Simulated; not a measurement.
# Scatterers in a linear Ni chain, part 2 of 6

Wanted: T(E), conductance and thermopower of the chain with each of a few defects.

DFT PBE, plane waves, PAW; relaxation of a chain's period (the session's first sound run).

So far. Step 2 (Relaxing the period): The cell's length comes to 2.180 Å with an absolute moment of 1.19 μB a cell.

### 3. Bands of the perfect wire

This step: DFT PBE, plane waves, PAW; channels and complex bands of a perfect chain.

At the relaxed period the Bloch states of the perfect chain are found at each energy: those that move forward count the open channels, and those that decay describe how a disturbance dies away inside the wire itself. An energy step of 0.035 eV is under the 0.039 eV that the program asks for its thermal average at 300 K.

File input.yaml:

```yaml
crystal:
  lattice:
    - [7.5, 0.0, 0.0]
    - [0.0, 7.5, 0.0]
    - [0.0, 0.0, 2.1798291934]
  atoms:
    - { symbol: Ni, position: [0.5, 0.5, 0.0], spin: 1.11 }
magnetization:
  spin_polarized: true
kpoints:
  mp_grid: { grid: [1, 1, 37] }
scf:
  occupations: { method: fermi_dirac, width: 0.05 }
hamiltonian:
  xc: pbe
output:
  transmission:
    e_range: [-2, 2]
    de: 0.035
    kmesh: [1, 1]
    reduced_basis: true
    leads: [[0, 0]]
```

The run is started by

```sh
dft run input.yaml --threads 4 --pin off --max-ram 8192MiB --backend cpu --events-out ev --progress --plain --runs-dir out
```

Numbers of over 12 decimals in the logs are rounded to 6 here.

Log:

```text
[...]
Crystal: 1 atoms, lattice volume = 122.615 Å³
Basis set: ecut = 420 eV, 2431 PW (Γ)
Bands: 14, of which v1, the nominal top of the filled ones, is band 9 counted from 1 (8 counted from 0)
Symmetry: 16 space group operations
[...]
k-points: 19 of 37
[...]
Starting moments: Σ|m| = 1.11 μB on 1 of 1 site
[...]
SCF iter   1: F=—  HF=-5835.723275 eV  |F-HF|=—  |Δ(HF+E_count)|=         —  Δρ=2.83e-2 (↑2.83e-2 ↓1.18e-2)  dr2=1.44e0  dr2_m=1.31e-1  M=1.263 μB ∫|m|=1.277 μB  β_m=0.30  ethr=3.10e-3  ⟨swp⟩=5.3  Hψ=3116  notcnv=0
[...]
SCF iter  26: F=-5836.959328 eV  HF=-5836.959328 eV  |F-HF|=5.69e-9  |Δ(HF+E_count)|=   2.79e-8  Δρ=3.44e-6 (↑1.02e-6 ↓3.44e-6)  dr2=9.13e-9  dr2_m=3.20e-9  M=1.139 μB ∫|m|=1.182 μB  ethr=5.56e-10  ⟨swp⟩=3.3  Hψ=1997  notcnv=0
SCF 1 converged in 26 iterations: F = -5836.959328 eV  dr2 = 9.13e-9
[...]
transmission: 6 of 36 steps passed
transmission: 9 of 36 steps passed
[...]
transmission: 36 of 36 steps passed
Symmetry: 8 space group operations
[...]
SCF iter   4: F=-5836.959327 eV  HF=-5836.959327 eV  |F-HF|=2.98e-10  |Δ(HF+E_count)|=   4.84e-7  Δρ=3.04e-6 (↑1.29e-6 ↓3.04e-6)  dr2=1.54e-9  dr2_m=4.46e-9  M=1.139 μB ∫|m|=1.182 μB  ethr=5.56e-10  ⟨swp⟩=1.8  Hψ=1324  notcnv=0
an SCF along what the orbitals of the run's state read of its open shells (or to have them read: on a GPU, or by another smearing), with 8 of the crystal's symmetry operations given up, reached no lower state that the run goes on to. This is no proof of a minimum
[...]
SCF iter   3: F=—  HF=-5836.959326 eV  |F-HF|=—  |Δ(HF+E_count)|=   2.19e-6  Δρ=1.32e-4 (↑8.69e-5 ↓1.32e-4)  dr2=2.93e-5  dr2_m=1.04e-6  M=1.139 μB ∫|m|=1.181 μB  ethr=1.82e-6  ⟨swp⟩=1.0  Hψ=1489  notcnv=0
[...]
SCF converged after 26 iterations
Magnetization: 1.1391 μB (9.5695 up, 8.4305 down)
Absolute magnetization: 1.1823 μB (∫|ρ↑−ρ↓|, with the PAW one-centre terms)
[...]
Per-site moments (μB) at R_I (Å): [(1.100076, 0.899180)]
Free energy (F): -5836.959328 eV
[...]
Internal energy: -5836.938424 eV  (E = F + TS)
E sigma→0 (E₀):  -5836.948876 eV
Entropy (-TS):   -0.020904 eV (-20.904 meV/atom)
Fermi energy:    -2.848350 eV
[...]
--- Band table (eV; the first three rows and the last of 38) ---
  k-point 0 ↑: bands = [... 5 lower, -4.7019, -4.6264, -4.2699, -3.5337, -3.5337, -0.2914, -0.2914, 1.5805, ... 1 higher]
  k-point 1 ↑: bands = [... 5 lower, -4.6883, -4.6226, -4.2659, -3.5608, -3.5608, -0.2535, -0.2535, 1.6027, ... 1 higher]
  k-point 2 ↑: bands = [... 5 lower, -4.6472, -4.6113, -4.2540, -3.6385, -3.6385, -0.1430, -0.1430, 1.6693, ... 1 higher]
  k-point 18 ↓: bands = [... 5 lower, -4.7342, -3.0210, -2.6918, -2.4121, 1.3949, 5.3384, 7.5552, 7.5552, ... 1 higher]
--- Transmission ---
  basis      : 497 plane waves across, 3 finite elements along
  points     : 1, standing for a mesh of 1 x 1
  filling    : by the input's occupations and mesh, since the crystals that have channels conduct as metals do. If one of these is a semiconductor, that mesh has misplaced its level
  energies   : 115 from -2.000000 to 1.990000 eV about the Fermi level, 0.035000 eV apart; the leads are filled to 0.000000 eV, and channels, transmission and decay are at -0.005000 eV
  crystal 0  : Ni1, at the sites [0, 0], period 2.1798 Å: whole cells are its period
    offset         : up to 0.0000 Å between an atom of the period and one for which it stands
    filled         : 0.7 meV over the level at which it is neutral
    channels       : 1.000000e0 up, 5.000000e0 down
    conductance    : 4.1317e14 S/m² at 300 K; may be off by some 0.0 % by where its bands' edges are placed, 0.0 % from the distance to neutral
```

Elapsed: 9.1 s, on 4 threads of AMD EPYC 9R45, shared host; peak memory 0.54 GiB; 30 s of CPU time.

Reading the cycles: dr2 is the Hartree energy of the density residual (eV), the measure of convergence; HF is the Harris–Foulkes estimate of the energy, which meets the free energy F at convergence.

This step gave:

```
energy at zero smearing                                   : -5836.9489 eV
total moment                                              : 1.139 μB
absolute moment                                           : 1.182 μB
channels at the energy nearest the Fermi level, spin up   : 1
channels at the energy nearest the Fermi level, spin down : 5
conductance of the lead as this run defines it            : 3.000 G₀
band gap                                                  : 0 eV
```

The open channels of the lead by energy, zero at the Fermi level:

```
energy (eV)  spin up  spin down
     -2.000        3          1
     -1.510        5          3
     -0.985        5          4
     -0.495        1          5
     -0.005        1          5
      0.485        1          3
      1.010        1          1
      1.500        1          1
```

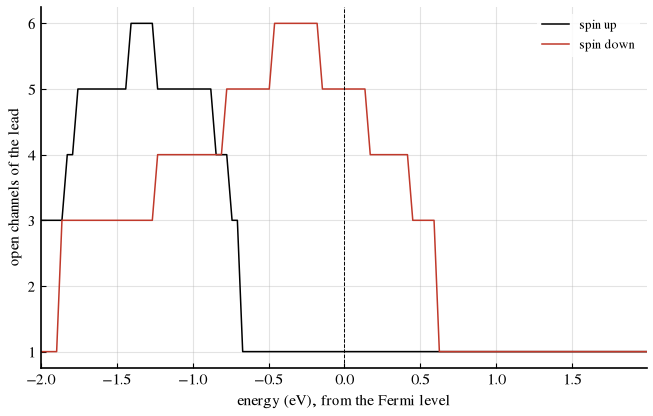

Open channels of the lead, plotted against energy.

Spin up; the slowest values at each energy, most degenerate partners merged, listed up to 1.5 1/Å. The Im kz of the slowest decaying states by energy, zero at the Fermi level:

```
energy (eV)  decay 1 (Å⁻¹)  decay 2 (Å⁻¹)  decay 3 (Å⁻¹)  decay 4 (Å⁻¹)
     -2.000          0.255          0.561          0.822           1.32
     -1.510          0.357           1.28           1.28           1.44
     -0.985          0.604           1.22           1.23           1.38
     -0.495          0.197          0.307          0.684          0.927
     -0.005          0.334          0.507          0.958           1.11
      0.485          0.386          0.635           1.04           1.12
      1.010          0.391          0.737          0.971           1.09
      1.500          0.358          0.813          0.898           1.06
```

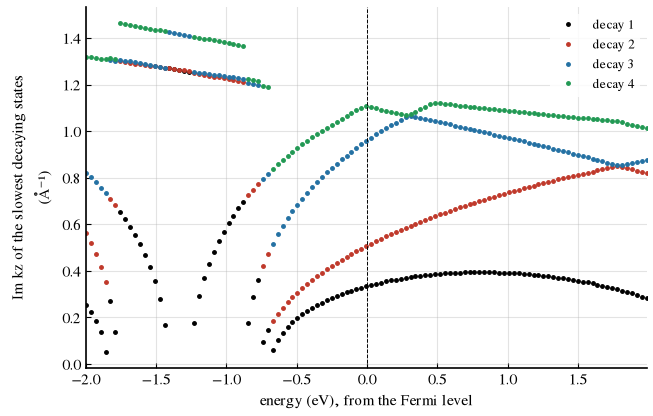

Im kz of the slowest decaying states, plotted against energy.

Spin down; the slowest values at each energy, most degenerate partners merged, listed up to 1.5 1/Å. The Im kz of the slowest decaying states by energy, zero at the Fermi level:

```
energy (eV)  decay 1 (Å⁻¹)  decay 2 (Å⁻¹)  decay 3 (Å⁻¹)  decay 4 (Å⁻¹)
    -2.0000          0.233          0.579           1.05           1.13
    -1.7550          0.482          0.969           1.07           1.28
    -1.5100          0.354          0.868          0.988           1.26
    -1.2650          0.120          0.737          0.892           1.23
    -0.9850          0.507          0.750           1.21           1.23
    -0.7400          0.569           1.18           1.20           1.37
    -0.4950          0.190           1.16           1.17           1.34
    -0.2500           1.14           1.14           1.31           1.49
    -0.0050          0.461           1.11           1.12           1.28
     0.2400          0.326          0.690           1.08           1.09
     0.4850          0.123          0.616          0.835           1.05
     0.7650          0.148          0.330          0.799          0.958
     1.0100          0.221          0.433          0.913          0.979
     1.2550          0.256          0.510          0.943           1.00
     1.5000          0.270          0.574          0.906          0.996
     1.7450          0.267          0.628          0.868          0.981
```

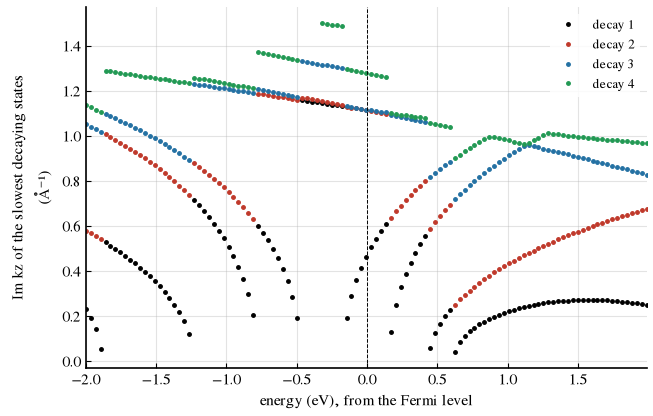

Im kz of the slowest decaying states against energy.

By hand: the program gives 4.1317 × 10^14 S/m² over the cell's cross-section of 56.25 Å² = 5.625 × 10^-19 m², so one cell conducts 2.324 × 10^-4 S. Divided by G0 = 2e²/h = 7.748 × 10^-5 S this is 3.00 G0, a resistance of 4.30 kΩ.

At the computed energy nearest the Fermi level there are 1 spin-up and 5 spin-down channels, and the thermal average gives 3.00 G₀.

### 4. Relaxing the junction, 14 atoms, defect one Ni replaced by Al

This step: DFT PBE, plane waves, PAW; relaxation of a junction in a chain, ends held.

System of this step: linear Ni chain, one Ni replaced by Al. The cell holds 14 atoms: 13 Ni and 1 Al. Cell: a = 7.500 Å, b = 7.500 Å, c = 30.464 Å, α = 90.0°, β = 90.0°, γ = 90.0°. Regions: held atoms, 7 atoms (7 Ni); free atoms, 7 atoms (6 Ni and 1 Al). Vacuum lies along a and b. The structure's axis is c.

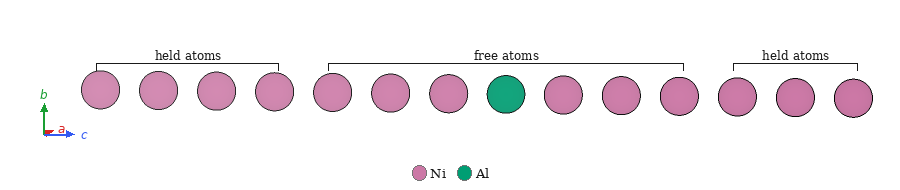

The cell of this step (nickel pink, aluminium teal).

7 atoms at the defect are free to relax, while 7 stay where the perfect chain has them, so that the ends still repeat as a lead.

File input.yaml:

```yaml
crystal:
  lattice:
    - [7.5, 0.0, 0.0]
    - [0.0, 7.5, 0.0]
    - [0.0, 0.0, 30.463608708]
  atoms:
    - { symbol: Ni, position: [0.5, 0.5, 0.0], spin: 1.11 }
    - { symbol: Ni, position: [0.5, 0.5, 0.071555186], spin: 1.11 }
    - { symbol: Ni, position: [0.5, 0.5, 0.143110372], spin: 1.11 }
    - { symbol: Ni, position: [0.5, 0.5, 0.214665559], spin: 1.11 }
    - { symbol: Ni, position: [0.5, 0.5, 0.286220745], spin: 1.11 }
    - { symbol: Ni, position: [0.5, 0.5, 0.357775931], spin: 1.11 }
    - { symbol: Ni, position: [0.5, 0.5, 0.429331117], spin: 1.11 }
    - { symbol: Al, position: [0.5, 0.5, 0.5] }
    - { symbol: Ni, position: [0.5, 0.5, 0.570668883], spin: 1.11 }
    - { symbol: Ni, position: [0.5, 0.5, 0.642224069], spin: 1.11 }
    - { symbol: Ni, position: [0.5, 0.5, 0.713779255], spin: 1.11 }
    - { symbol: Ni, position: [0.5, 0.5, 0.785334441], spin: 1.11 }
    - { symbol: Ni, position: [0.5, 0.5, 0.856889628], spin: 1.11 }
    - { symbol: Ni, position: [0.5, 0.5, 0.928444814], spin: 1.11 }
magnetization:
  spin_polarized: true
kpoints:
  mp_grid: { grid: [1, 1, 2] }
scf:
  occupations: { method: fermi_dirac, width: 0.05 }
hamiltonian:
  xc: pbe
relax:
  constraints: [{ sites: [0, 1, 2, 3, 11, 12, 13] }]
  f_tol: 0.03
  max_steps: 40
```

Log:

```text
[...]
Crystal: 14 atoms, lattice volume = 1713.578 Å³
Basis set: ecut = 420 eV, 33597 PW (Γ), exchange–correlation on 108×108×432 points (8 copies of the dense FFT grid, shifted against one another)
Bands: 151, of which v1, the nominal top of the filled ones, is band 119 counted from 1 (118 counted from 0)
Symmetry: 16 space group operations
[...]
k-points: 2
[...]
Starting moments: Σ|m| = 14.43 μB on 13 of 14 sites
[...]
SCF iter   1: F=—  HF=-76398.505918 eV  |F-HF|=—  |Δ(HF+E_count)|=         —  Δρ=2.81e-2 (↑2.81e-2 ↓1.61e-2)  dr2=2.78e1  dr2_m=1.28e0  M=15.948 μB ∫|m|=16.107 μB  β_m=0.30  ethr=3.10e-3  ⟨swp⟩=7.5  Hψ=2637  notcnv=0  defer=6
[...]
SCF iter  27: F=-76416.754678 eV  HF=-76416.754679 eV  |F-HF|=8.50e-7  |Δ(HF+E_count)|=   1.38e-8  Δρ=6.31e-6 (↑8.27e-7 ↓6.31e-6)  dr2=9.22e-7  dr2_m=1.45e-7  M=13.994 μB ∫|m|=14.627 μB  ethr=8.55e-10  ⟨swp⟩=1.5  Hψ=1452  notcnv=0
[...]
SCF 1 converged in 27 iterations: F = -76416.754678 eV  dr2 = 9.22e-7
[...]
relax step   1: F+E_penalty+E_count = -76416.75467838 eV  Δ(F+E_penalty+E_count) = +0.000e0 eV  max|allowed force component| = 6.286e-1 eV/Å  Δτ_max = 0.0000 Å  (27 SCF iters, dr2 threshold 2.25e-5 eV, accepted)
[...]
Starting moments: Σ|m| = 14.43 μB on 13 of 14 sites; this step starts from the density that it was given
[...]
SCF iter   9: F=-76416.822059 eV  HF=-76416.822065 eV  |F-HF|=6.03e-6  |Δ(HF+E_count)|=   2.00e-7  Δρ=1.71e-5 (↑2.98e-6 ↓1.71e-5)  dr2=6.50e-6  dr2_m=9.71e-7  M=13.997 μB ∫|m|=14.650 μB  ethr=9.87e-10  ⟨swp⟩=2.0  Hψ=1489  notcnv=0
SCF 2 converged in 9 iterations: F = -76416.822059 eV  dr2 = 6.50e-6
relax step   2: F+E_penalty+E_count = -76416.82205883 eV  Δ(F+E_penalty+E_count) = -6.738e-2 eV  max|allowed force component| = 3.278e-1 eV/Å  Δτ_max = 0.0422 Å  (9 SCF iters, dr2 threshold 2.47e-5 eV, accepted)
SCF iter   1: F=—  HF=-76416.855099 eV  |F-HF|=—  |Δ(HF+E_count)|=         —  Δρ=2.41e-3 (↑1.69e-3 ↓2.41e-3)  dr2=1.29e-1  dr2_m=1.64e-2  M=14.000 μB ∫|m|=14.652 μB  β_m=0.30  ethr=5.34e-4  ⟨swp⟩=4.0  Hψ=1256  notcnv=0  defer=72
[...]
SCF iter  10: F=-76416.851685 eV  HF=-76416.851687 eV  |F-HF|=2.02e-6  |Δ(HF+E_count)|=   1.51e-7  Δρ=1.05e-5 (↑8.89e-7 ↓1.05e-5)  dr2=2.25e-6  dr2_m=4.01e-7  M=14.000 μB ∫|m|=14.677 μB  ethr=1.64e-10  ⟨swp⟩=1.5  Hψ=1554  notcnv=0
SCF 3 converged in 10 iterations: F = -76416.851685 eV  dr2 = 2.25e-6
relax step   3: F+E_penalty+E_count = -76416.85168522 eV  Δ(F+E_penalty+E_count) = -2.963e-2 eV  max|allowed force component| = 3.748e-2 eV/Å  Δτ_max = 0.0521 Å  (10 SCF iters, dr2 threshold 6.71e-6 eV, accepted)
SCF iter   1: F=—  HF=-76416.852349 eV  |F-HF|=—  |Δ(HF+E_count)|=         —  Δρ=1.19e-4 (↑8.71e-5 ↓1.19e-4)  dr2=7.21e-4  dr2_m=7.68e-5  M=14.000 μB ∫|m|=14.679 μB  β_m=0.65  ethr=1.31e-6  ⟨swp⟩=2.0  Hψ=1108  notcnv=0  defer=72
[...]
SCF iter  10: F=-76416.851810 eV  HF=-76416.851810 eV  |F-HF|=3.35e-8  |Δ(HF+E_count)|=  4.95e-10  Δρ=1.25e-6 (↑1.53e-7 ↓1.25e-6)  dr2=3.62e-8  dr2_m=6.02e-9  M=14.000 μB ∫|m|=14.680 μB  ethr=2.33e-12  ⟨swp⟩=2.0  Hψ=1561  notcnv=0
SCF 4 converged in 10 iterations: F = -76416.851810 eV  dr2 = 3.62e-8
relax step   4: F+E_penalty+E_count = -76416.85181011 eV  Δ(F+E_penalty+E_count) = -1.249e-4 eV  max|allowed force component| = 1.331e-3 eV/Å  Δτ_max = 0.0035 Å  (10 SCF iters, accepted)
SCF converged after 10 iterations
Magnetization: 14.0001 μB (125.5000 up, 111.5000 down)
Absolute magnetization: 14.6819 μB (∫|ρ↑−ρ↓|, with the PAW one-centre terms)
[...]
Per-site moments (μB) at R_I (Å): [(1.116366, 0.899180), (1.104940, 0.899180), (1.090862, 0.899180), (1.100765, 0.879722), (1.100012, 0.879472), (1.055862, 0.879472), (0.722363, 0.903147), (-0.020628, 0.923240), (0.722363, 0.903147), (1.055862, 0.879472), (1.100012, 0.879472), (1.100765, 0.879722), (1.090862, 0.899180), (1.104940, 0.899180)]
Free energy (F): -76416.851810 eV
[...]
Internal energy: -76416.577118 eV  (E = F + TS)
E sigma→0 (E₀):  -76416.714464 eV
Entropy (-TS):   -0.274692 eV (-19.621 meV/atom)
Fermi energy:    -2.753475 eV
[...]
--- Forces (eV/Å), atoms counted from 1 ---
  atom   1  Ni     0.00000000    -0.00000000     0.00000000
  atom   2  Ni     0.00000000     0.00000000    -0.19331040
  atom   3  Ni     0.00000000     0.00000000     0.03014371
  atom   4  Ni    -0.00000000     0.00000000    -0.17997116
  atom   5  Ni     0.00000000     0.00000000     0.00044835
  atom   6  Ni    -0.00000000     0.00000000    -0.00112044
  atom   7  Ni    -0.00000000     0.00000000     0.00133073
  atom   8  Al     0.00000000     0.00000000     0.00000000
  atom   9  Ni    -0.00000000    -0.00000000    -0.00133073
  atom  10  Ni     0.00000000     0.00000000     0.00112044
  atom  11  Ni     0.00000000     0.00000000    -0.00044835
  atom  12  Ni    -0.00000000     0.00000000     0.17997116
  atom  13  Ni     0.00000000     0.00000000    -0.03014371
  atom  14  Ni     0.00000000     0.00000000     0.19331040
  max |Σ_I F_I| component: 2.78e-17 eV/Å
--- Relaxed structure (4 steps of the walk, 4 accepted, 0 SCFs on fresh bases) ---
  F+E_penalty+E_count = -76416.85181011 eV   max|allowed force component| = 1.331e-3 eV/Å
  atoms:
    - { symbol: Ni, position: [0.5, 0.5, 0.0] }
    - { symbol: Ni, position: [0.5, 0.5, 0.071555] }
    - { symbol: Ni, position: [0.5, 0.5, 0.143110] }
    - { symbol: Ni, position: [0.5, 0.5, 0.214666] }
    - { symbol: Ni, position: [0.5, 0.5, 0.284672] }
    - { symbol: Ni, position: [0.5, 0.5, 0.354659] }
    - { symbol: Ni, position: [0.5, 0.5, 0.426530] }
    - { symbol: Al, position: [0.5, 0.5, 0.500000] }
    - { symbol: Ni, position: [0.5, 0.5, 0.573470] }
    - { symbol: Ni, position: [0.5, 0.5, 0.645341] }
    - { symbol: Ni, position: [0.5, 0.5, 0.715328] }
    - { symbol: Ni, position: [0.5, 0.5, 0.785334] }
    - { symbol: Ni, position: [0.5, 0.5, 0.856890] }
    - { symbol: Ni, position: [0.5, 0.5, 0.928445] }
```

It took 38 s on 4 threads; peak memory 4 GiB.

Relaxation path:

```
step  energy less that of the first step (eV)  largest force component (eV/Å)
   1                                   0.0000                          0.6286
   2                                  -0.0674                          0.3278
   3                                  -0.0970                          0.0375
   4                                  -0.0971                          0.0013
```

The run keeps the 16 symmetry operations that it works with, so distortions that break them were not tested.

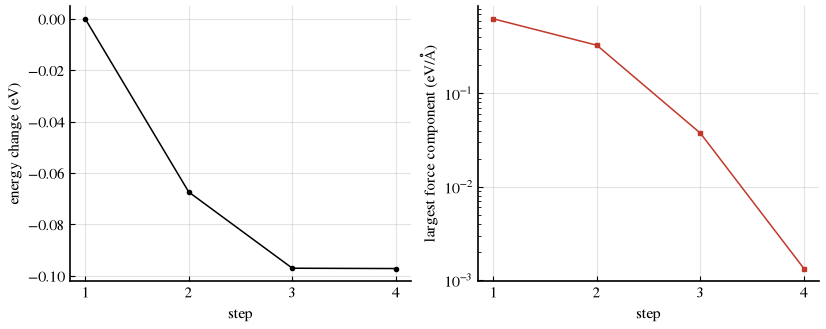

Energy and largest force along the relaxation.

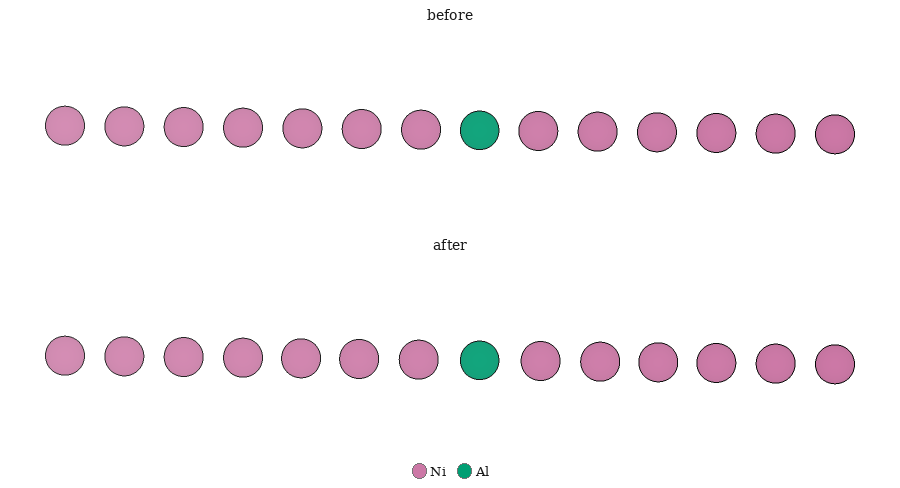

The structure before and after the relaxation, drawn at the same scale.

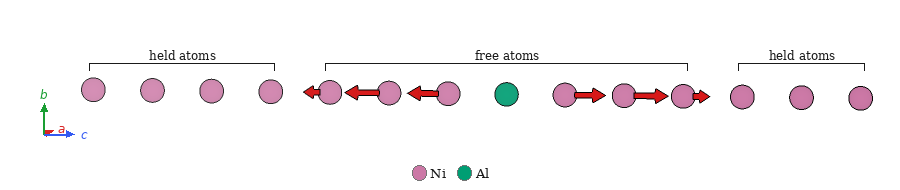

Displacements in the relaxation, exaggerated; the longest in the cell stands for 0.09 Å.

The atoms that moved most (Å):

```
atom     dx     dy      dz  length
 Ni6  0.000  0.000  -0.095   0.095
Ni10  0.000  0.000   0.095   0.095
 Ni7  0.000  0.000  -0.085   0.085
 Ni9  0.000  0.000   0.085   0.085
 Ni5  0.000  0.000  -0.047   0.047
Ni11  0.000  0.000   0.047   0.047
```

This step gave:

| Quantity | Value |
| --- | --- |
| energy at zero smearing | -76416.7145 eV |
| total moment | 14.00 μB |
| absolute moment | 14.68 μB |

Site moment by atom:

```
atom  site moment (μB)
 Ni1              1.12
 Ni2              1.10
 Ni3              1.09
 Ni4              1.10
 Ni5              1.10
 Ni6              1.06
 Ni7              0.72
 Al8             -0.02
 Ni9              0.72
Ni10              1.06
Ni11              1.10
Ni12              1.10
Ni13              1.09
Ni14              1.10
```

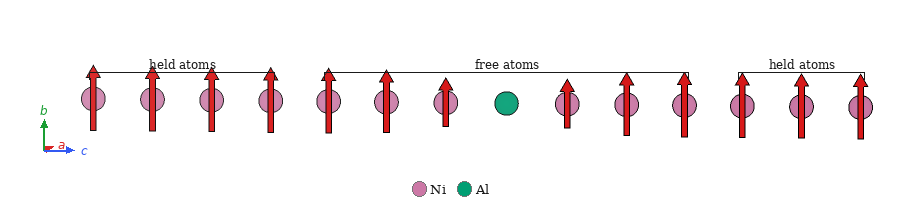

Site moment as arrows, the longest 1.12 μB. Up and down stand for the sign. Arrows give size and sign along the axis of quantisation, drawn up and down the page.

The largest force component on a free atom ends at 0.001 eV/Å, under the limit of 0.03. Al ends nearest to Ni at 2.24 Å and Ni at 2.24 Å.

(Continued in part 3 of 6.)

[Logs are printed without paths, hosts, clocks, repeated set-up lines and the standing remarks that a program may print on its own settings, such as how far it seeks lower states.]

[Hosts, paths, dates, database ids (printed as entryN), source tags and the programs' standing remarks are cut or masked in the printed files.]
